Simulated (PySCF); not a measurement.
Geometry relaxation, with input and output: BN$_{2}$H$_{5}$ (charge +1) (part 1 of 2)

System: BN$_{2}$H$_{5}$, charge +1, multiplicity 2.
Method: HF/6-31G*, UHF (PySCF 2.14.0).

The atoms were displaced at random from an optimised geometry. The geometry is that of the parent species in another charge or spin state. Figures and captions count atoms from 1; the log counts them from 0 in places.

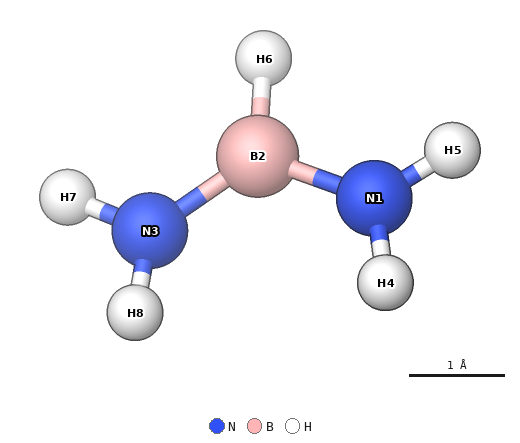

*The starting structure (ball-and-stick view, seen at a tilt; atoms are numbered from 1 in the order of the input).*

## Key numbers

```csv
quantity,value
outcome,converged
total energy,−136.274288 hartree
basis functions,52
⟨S²⟩,0.777
zero-point energy,0.070105 hartree
"wavenumbers, lowest and highest",173 and 3871 cm⁻¹
hardware,"1 thread of Arm Neoverse V1, 24 GiB of memory available, shared host"
wall time,27 s
peak memory,0.15 GiB
```

The record of the run, not the program, notes: dipole of an ion depends on the origin.

## Input file (calc.py)
```python
import numpy
from pyscf import gto, symm
from pyscf.hessian import thermo
from pyscf.geomopt.geometric_solver import kernel as optimise

system = gto.M(
    atom=[
    ('N', (-0.962075, 0.531231, -0.540329)),
    ('B', (0.246969, 0.379239, 0.176242)),
    ('N', (0.819052, -0.858047, 0.384683)),
    ('H', (-1.448806, -0.248951, -1.056562)),
    ('H', (-1.403441, 1.369326, -0.729686)),
    ('H', (0.646975, 1.374500, 0.689848)),
    ('H', (1.684265, -0.923471, 0.948563)),
    ('H', (0.563790, -1.735321, 0.033805)),
],
    spin=1,
    verbose=3,
    basis='6-31g*',
    charge=1,
    max_memory=1860,
)

hf = system.UHF()
hf.conv_tol = 1e-10
hf = hf.newton()
converged, mol_eq = optimise(hf, maxsteps=80)
print('converged:', converged)
print(mol_eq.tostring())

hf.reset(mol_eq)
system = mol_eq
hf.kernel()
etot = hf.e_tot
print('E(%s) = %.9f' % ('HF', etot))
hess = hf.Hessian().kernel()
modes = thermo.harmonic_analysis(system, hess)
print('frequencies (1/cm)', numpy.round(modes['freq_wavenumber'], 1))
symm.geom.TOLERANCE = 1e-3  # for the symmetry number
th = thermo.thermo(hf, modes['freq_au'], 298.15, 101325)
thermo.dump_thermo(system, th)
```

Launch command:
```bash
OMP_NUM_THREADS=1 python calc.py
```

## The program's output
```
#|     Arguments passed to driver run_optimizer():      |#
customengine              <pyscf.geomopt.geometric_solver.PySCFEngine object>
maxiter                   80
----------------------------------------------------------
Custom engine selected.
Bonds will be generated from interatomic distances less than 1.20 times sum of covalent radii
24 internal coordinates being used (instead of 24 Cartesians)
Internal coordinate system (atoms numbered from 1):
Distance 1-2
Distance 1-4
Distance 1-5
Distance 2-3
Distance 2-6
Distance 3-7
Distance 3-8
Angle 2-1-5
Angle 4-1-5
Angle 1-2-6
Angle 3-2-6
Angle 2-3-8
Angle 7-3-8
Out-of-Plane 1-2-4-5
Out-of-Plane 2-1-3-6
Out-of-Plane 3-2-7-8
Dihedral 4-1-2-3
Dihedral 4-1-2-6
Dihedral 5-1-2-3
Dihedral 5-1-2-6
Dihedral 1-2-3-7
Dihedral 1-2-3-8
Dihedral 6-2-3-7
Dihedral 6-2-3-8
Translation-X 1-8
Translation-Y 1-8
Translation-Z 1-8
Rotation-A 1-8
Rotation-B 1-8
Rotation-C 1-8
<class 'geometric.internal.Distance'> : 7
<class 'geometric.internal.Angle'> : 6
<class 'geometric.internal.OutOfPlane'> : 3
<class 'geometric.internal.Dihedral'> : 8
<class 'geometric.internal.TranslationX'> : 1
<class 'geometric.internal.TranslationY'> : 1
<class 'geometric.internal.TranslationZ'> : 1
<class 'geometric.internal.RotationA'> : 1
<class 'geometric.internal.RotationB'> : 1
<class 'geometric.internal.RotationC'> : 1
> ===== Optimization Info: ====
> Job type: Energy minimization
> Maximum number of optimization cycles: 80
> Initial / maximum trust radius (Angstrom): 0.100 / 0.300
> Convergence Criteria:
> Will converge when all 5 criteria are reached:
>  |Delta-E| < 1.00e-06
>  RMS-Grad  < 3.00e-04
>  Max-Grad  < 4.50e-04
>  RMS-Disp  < 1.20e-03
>  Max-Disp  < 1.80e-03
> === End Optimization Info ===

Geometry optimization cycle 1
Cartesian coordinates (Angstrom)
 Atom        New coordinates             dX        dY        dZ
   N  -0.962075   0.531231  -0.540329    0.000000  0.000000  0.000000
   B   0.246969   0.379239   0.176242    0.000000 -0.000000  0.000000
   N   0.819052  -0.858047   0.384683    0.000000  0.000000  0.000000
   H  -1.448806  -0.248951  -1.056562    0.000000  0.000000  0.000000
   H  -1.403441   1.369326  -0.729686    0.000000  0.000000  0.000000
   H   0.646975   1.374500   0.689848    0.000000 -0.000000  0.000000
   H   1.684265  -0.923471   0.948563    0.000000  0.000000  0.000000
   H   0.563790  -1.735321   0.033805   -0.000000  0.000000  0.000000

WARN: Mole.unit (angstrom) is changed to Bohr

WARN: HOMO -0.280646246427572 >= LUMO -0.280646246427572

converged SCF energy = -136.259710431399  <S^2> = 0.84174317  2S+1 = 2.0897303
--------------- SecondOrderUHF_Scanner gradients ---------------
         x                y                z
0 N     0.0435513872     0.0759465975     0.0533483602
1 B    -0.0431838886    -0.0175952208    -0.0449978551
2 N    -0.0321022375    -0.0144056914    -0.0189599058
3 H    -0.0164698407    -0.0228186509    -0.0202459617
4 H     0.0167514849    -0.0445743582     0.0016098464
5 H    -0.0031843604     0.0069186173     0.0041865380
6 H     0.0234734794    -0.0038250286     0.0144494745
7 H     0.0111639758     0.0203537352     0.0106095035
----------------------------------------------
cycle 1: E = -136.259710431  dE = -136.26  norm(grad) = 0.145879
Step    0 : Gradient = 5.158e-02/1.025e-01 (rms/max) Energy = -136.2597104314
Hessian Eigenvalues: 2.30000e-02 2.30000e-02 2.59083e-02 ... 4.92871e-01 5.16333e-01 5.42029e-01

Geometry optimization cycle 2
Cartesian coordinates (Angstrom)
 Atom        New coordinates             dX        dY        dZ
   N  -0.943143   0.476429  -0.542109    0.018932 -0.054802 -0.001780
   B   0.302775   0.456353   0.226315    0.055806  0.077114  0.050073
   N   0.793740  -0.823787   0.373336   -0.025312  0.034260 -0.011347
   H  -1.359243  -0.328629  -1.010309    0.089563 -0.079678  0.046253
   H  -1.447734   1.314522  -0.760863   -0.044293 -0.054804 -0.031177
   H   0.709689   1.439929   0.736630    0.062714  0.065429  0.046782
   H   1.631782  -0.972390   0.914115   -0.052483 -0.048919 -0.034448
   H   0.458863  -1.673919  -0.030551   -0.104927  0.061402 -0.064356
converged SCF energy = -136.26969144702  <S^2> = 0.81318317  2S+1 = 2.0622155
--------------- SecondOrderUHF_Scanner gradients ---------------
         x                y                z
0 N     0.0276799907     0.0023208981     0.0295078461
1 B    -0.0159892777     0.0130440971    -0.0211347404
2 N    -0.0177735772    -0.0060596575    -0.0078183886
3 H    -0.0055393240    -0.0041447774    -0.0075775040
4 H     0.0032103016    -0.0081709603    -0.0023342794
5 H     0.0003434583     0.0029519500     0.0049878277
6 H     0.0047090966     0.0002806825     0.0030352633
7 H     0.0033593318    -0.0002222325     0.0013339752
----------------------------------------------
cycle 2: E = -136.269691447  dE = -0.00998102  norm(grad) = 0.0565208
Step    1 : Displace = 9.681e-02/1.376e-01 (rms/max) Trust = 1.000e-01 (=) Grad = 1.998e-02/4.053e-02 (rms/max) E (change) = -136.2696914470 (-9.981e-03) Quality = 0.823
Hessian Eigenvalues: 2.29974e-02 2.30000e-02 2.56436e-02 ... 4.92910e-01 5.23884e-01 6.06072e-01

Geometry optimization cycle 3
Cartesian coordinates (Angstrom)
 Atom        New coordinates             dX        dY        dZ
   N  -1.016064   0.516529  -0.610600   -0.072921  0.040100 -0.068490
   B   0.257729   0.369994   0.249001   -0.045046 -0.086359  0.022686
   N   0.877817  -0.846415   0.426719    0.084077 -0.022628  0.053383
   H  -1.444657  -0.247007  -1.052582   -0.085414  0.081622 -0.042273
   H  -1.483136   1.429934  -0.773047   -0.035402  0.115412 -0.012184
   H   0.689342   1.353210   0.696938   -0.020347 -0.086719 -0.039692
   H   1.708107  -0.960621   0.936334    0.076325  0.011769  0.022219
   H   0.557591  -1.727117   0.033801    0.098728 -0.053197  0.064352
converged SCF energy = -136.269617827357  <S^2> = 0.77876082  2S+1 = 2.0285569
--------------- SecondOrderUHF_Scanner gradients ---------------
         x                y                z
0 N    -0.0074393540    -0.0316423071    -0.0122703969
1 B    -0.0206831387     0.0036122170    -0.0090056891
2 N     0.0416715208     0.0083601610     0.0297084822
3 H     0.0165353718     0.0215890461     0.0155422880
4 H    -0.0113441430     0.0209413207    -0.0041448406
5 H     0.0025504025    -0.0075998180    -0.0014199012
6 H    -0.0167031104    -0.0035438486    -0.0123017777
7 H    -0.0045875490    -0.0117167710    -0.0061081647
----------------------------------------------
cycle 3: E = -136.269617827  dE = 7.36197e-05  norm(grad) = 0.0817824
Step    2 : Displace = 1.091e-01/1.307e-01 (rms/max) Trust = 1.414e-01 (+) Grad = 2.891e-02/5.186e-02 (rms/max) E (change) = -136.2696178274 (+7.362e-05) Quality = -0.011
Hessian Eigenvalues: 2.29746e-02 2.30003e-02 2.43470e-02 ... 5.22903e-01 5.87475e-01 5.97281e-01

Geometry optimization cycle 4
Cartesian coordinates (Angstrom)
 Atom        New coordinates             dX        dY        dZ
   N  -0.983350   0.494375  -0.595727    0.032714 -0.022153  0.014873
   B   0.279593   0.397630   0.267804    0.021864  0.027636  0.018803
   N   0.841083  -0.842137   0.399222   -0.036733  0.004278 -0.027497
   H  -1.433623  -0.286719  -1.052037    0.011034 -0.039712  0.000545
   H  -1.453284   1.381676  -0.758776    0.029851 -0.048257  0.014271
   H   0.702390   1.394400   0.713615    0.013048  0.041190  0.016677
   H   1.685423  -0.947259   0.925522   -0.022683  0.013362 -0.010812
   H   0.508497  -1.703460   0.006940   -0.049094  0.023657 -0.026860
converged SCF energy = -136.273964336973  <S^2> = 0.78111728  2S+1 = 2.0308789
--------------- SecondOrderUHF_Scanner gradients ---------------
         x                y                z
0 N     0.0067723629    -0.0062222150     0.0014863509
1 B    -0.0091842052     0.0053466182    -0.0006966654
2 N     0.0045055897    -0.0020701581     0.0025916892
3 H    -0.0001911197     0.0004098309     0.0001071207
4 H    -0.0027430326     0.0052024761    -0.0006569716
5 H     0.0023433061    -0.0018755786    -0.0005411873
6 H     0.0000587193     0.0017286244    -0.0004050558
7 H    -0.0015616204    -0.0025195980    -0.0018852807
----------------------------------------------
cycle 4: E = -136.273964337  dE = -0.00434651  norm(grad) = 0.0170748
Step    3 : Displace = 4.646e-02/6.129e-02 (rms/max) Trust = 5.454e-02 (-) Grad = 6.037e-03/1.065e-02 (rms/max) E (change) = -136.2739643370 (-4.347e-03) Quality = 1.063
Hessian Eigenvalues: 2.29737e-02 2.29994e-02 2.44198e-02 ... 5.19241e-01 5.27936e-01 6.07616e-01

Geometry optimization cycle 5
Cartesian coordinates (Angstrom)
 Atom        New coordinates             dX        dY        dZ
   N  -0.978525   0.492711  -0.591590    0.004825 -0.001664  0.004137
   B   0.300108   0.410932   0.257883    0.020515  0.013302 -0.009921
   N   0.842388  -0.832139   0.391842    0.001304  0.009998 -0.007379
   H  -1.416120  -0.302099  -1.039226    0.017503 -0.015380  0.012811
   H  -1.460287   1.365273  -0.755814   -0.007003 -0.016403  0.002961
   H   0.694956   1.416807   0.714509   -0.007434  0.022407  0.000894
   H   1.672553  -0.982793   0.931583   -0.012871 -0.035534  0.006061
   H   0.491657  -1.680186  -0.002624   -0.016840  0.023273 -0.009564
converged SCF energy = -136.274208047859  <S^2> = 0.77947329  2S+1 = 2.0292593
--------------- SecondOrderUHF_Scanner gradients ---------------
         x                y                z
0 N     0.0022380719     0.0005172088     0.0020008737
1 B    -0.0039660658     0.0003981854    -0.0027395907
2 N    -0.0005098254     0.0013055520    -0.0004884012
3 H     0.0000933690    -0.0011145509    -0.0002399743
4 H     0.0004175356    -0.0002126096     0.0001302608
5 H     0.0007747354    -0.0000695683     0.0005286543
6 H     0.0004076908    -0.0016318120     0.0002116536
7 H     0.0005444885     0.0008075945     0.0005965237
----------------------------------------------
cycle 5: E = -136.274208048  dE = -0.000243711  norm(grad) = 0.00644084
Step    4 : Displace = 2.466e-02/3.871e-02 (rms/max) Trust = 7.713e-02 (+) Grad = 2.277e-03/4.837e-03 (rms/max) E (change) = -136.2742080479 (-2.437e-04) Quality = 0.834
Hessian Eigenvalues: 2.29882e-02 2.30291e-02 2.36219e-02 ... 5.22319e-01 5.45647e-01 6.02765e-01

Geometry optimization cycle 6
Cartesian coordinates (Angstrom)
 Atom        New coordinates             dX        dY        dZ
   N  -0.981899   0.494375  -0.595040   -0.003375  0.001663 -0.003450
   B   0.303975   0.402213   0.255526    0.003867 -0.008719 -0.002356
   N   0.845593  -0.839577   0.391798    0.003206 -0.007439 -0.000045
   H  -1.430932  -0.289939  -1.046334   -0.014812  0.012160 -0.007108
   H  -1.457583   1.371666  -0.750672    0.002705  0.006393  0.005142
   H   0.690718   1.411009   0.711266   -0.004238 -0.005798 -0.003243
   H   1.674312  -0.967475   0.937479    0.001759  0.015318  0.005896
   H   0.502545  -1.693764   0.002540    0.010888 -0.013578  0.005164
converged SCF energy = -136.274276831855  <S^2> = 0.77773473  2S+1 = 2.027545
--------------- SecondOrderUHF_Scanner gradients ---------------
         x                y                z
0 N     0.0003644696    -0.0002489285     0.0005366725
1 B    -0.0002749065    -0.0000907748    -0.0008243173
2 N    -0.0000270930    -0.0004987594    -0.0004523047
3 H     0.0002138737     0.0004969285     0.0002203937
4 H     0.0002991205    -0.0005067442     0.0000610416
5 H    -0.0000216329    -0.0000051235     0.0002529730
6 H    -0.0005106616     0.0006224366     0.0000393943
7 H    -0.0000431697     0.0002309654     0.0001661468
----------------------------------------------
cycle 6: E = -136.274276832  dE = -6.8784e-05  norm(grad) = 0.00178564
Step    5 : Displace = 1.296e-02/2.032e-02 (rms/max) Trust = 1.091e-01 (+) Grad = 6.313e-04/8.737e-04 (rms/max) E (change) = -136.2742768319 (-6.878e-05) Quality = 0.915
Hessian Eigenvalues: 2.29940e-02 2.29973e-02 2.45326e-02 ... 5.24459e-01 5.34716e-01 5.99471e-01

Geometry optimization cycle 7
Cartesian coordinates (Angstrom)
 Atom        New coordinates             dX        dY        dZ
   N  -0.982842   0.494369  -0.596358   -0.000943 -0.000005 -0.001319
   B   0.302920   0.402077   0.259812   -0.001055 -0.000136  0.004285
   N   0.846450  -0.839285   0.395187    0.000857  0.000293  0.003390
   H  -1.432602  -0.289950  -1.048260   -0.001670 -0.000011 -0.001926
   H  -1.457913   1.372820  -0.752713   -0.000331  0.001154 -0.002041
   H   0.689586   1.412664   0.710849   -0.001132  0.001655 -0.000417
   H   1.678942  -0.971845   0.934697    0.004631 -0.004369 -0.002783
   H   0.502188  -1.692346   0.003350   -0.000357  0.001419  0.000810
converged SCF energy = -136.274287870304  <S^2> = 0.77730921  2S+1 = 2.0271253
```
